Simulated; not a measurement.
## Electronic structure of F$_{2}$GeH$_{4}$OSi (SMILES F[SiH](F)[O][GeH3]) in real space

```yaml
atoms:
  - { symbol: F, position_ang: [1.6850, -0.9376, -1.3958] }
  - { symbol: Si, position_ang: [1.5574, 0.0072, -0.1278] }
  - { symbol: F, position_ang: [1.8417, -0.9213, 1.1274] }
  - { symbol: O, position_ang: [0.0967, 0.6484, -0.0403] }
  - { symbol: Ge, position_ang: [-1.6026, 0.1166, 0.1247] }
  - { symbol: H, position_ang: [2.5844, 1.0501, -0.1993] }
  - { symbol: H, position_ang: [-2.4007, 1.0115, -0.8278] }
  - { symbol: H, position_ang: [-1.6834, -1.3643, -0.2683] }
  - { symbol: H, position_ang: [-1.9900, 0.3430, 1.5902] }
```

Geometry: PBE0-D4/def2-TZVP.

These are results of RKS PBE0-D4/def2-TZVPP, not measurements.

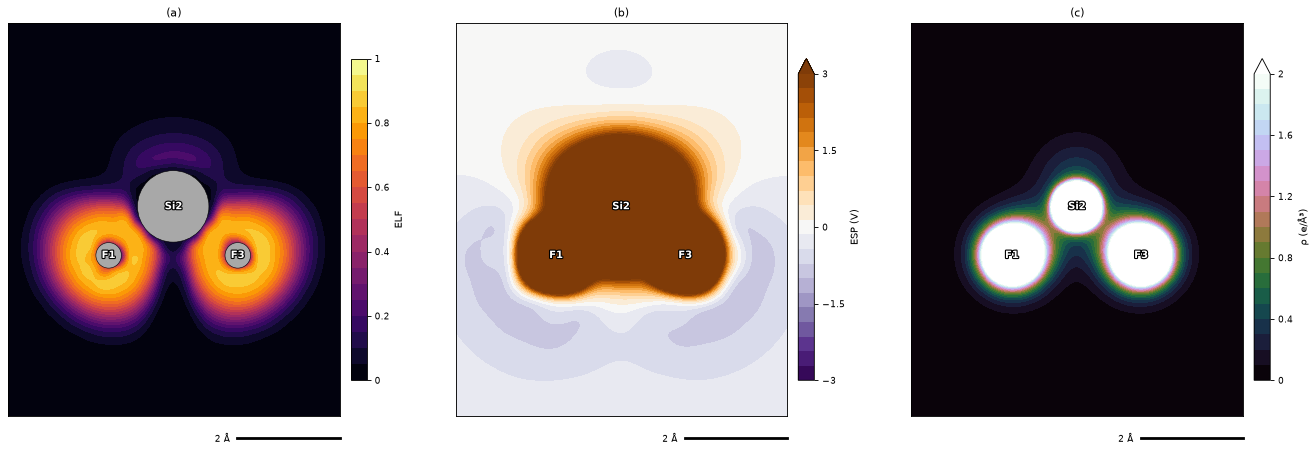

Figure 1. (a) electron localisation function; (b) molecular electrostatic potential; (c) electron density on the plane of atoms F1, Si2 and F3. Grey discs cover the atomic cores in the ELF map.

Q: Read the bonding off the picture.

A:
- The section cuts through F and Si sites.
- Si–F (1.59 Å): ρ at the midpoint is about 1.2 e/Å³; the ELF peaks at about 0.85 in the valence shell of F, 0.6 Å from its nucleus, and is about 0.55 at the midpoint.
- The ELF also peaks beside F1 and F3, away from the bonds: lone-pair regions.
- In this plane, outside the dense part of the molecule, the potential is most negative (−0.9 V) near F3.

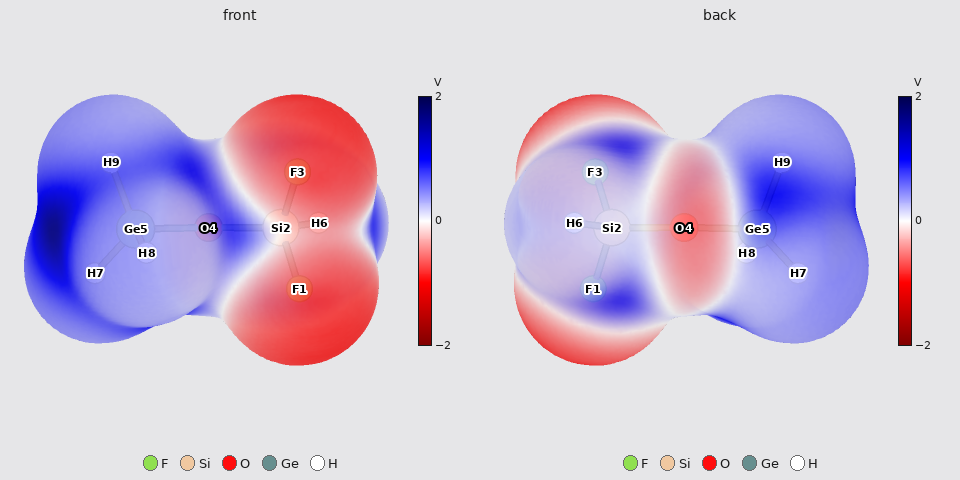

Figure 2. The electrostatic potential painted on the density surface at 0.001 e/bohr³, seen from the front and from behind; the colour scale runs from red (negative) to blue (positive).

Q: Where is the surface potential most negative and most positive?

A: The most negative region (about −0.8 V) lies over F1 and F3, the most positive (about +1.6 V) over Ge5.

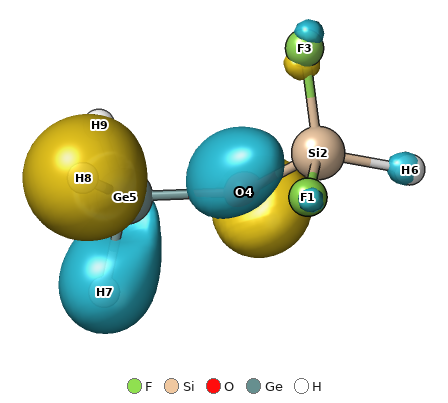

Figure 3. The HOMO−1 at ±0.15 Å⁻³ᐟ² (yellow and cyan are the two phases), seen at a tilt.

Q: What is the character of this orbital?

A: It lies mainly on O4 (about 35 %), Ge5 (about 25 %), H8 (about 20 %) and H7 (about 10 %). Its energy is −9.55 eV.

The PBE0-D4/def2-TZVPP single point behind this (9 atoms in its input) took 5.5 s on 4 threads of Arm Neoverse N1. Command: `dft run in.yaml --threads 4 --pin off --events-out ev --progress --plain --max-ram 10444MiB`. The host was shared, and the program was a development build.
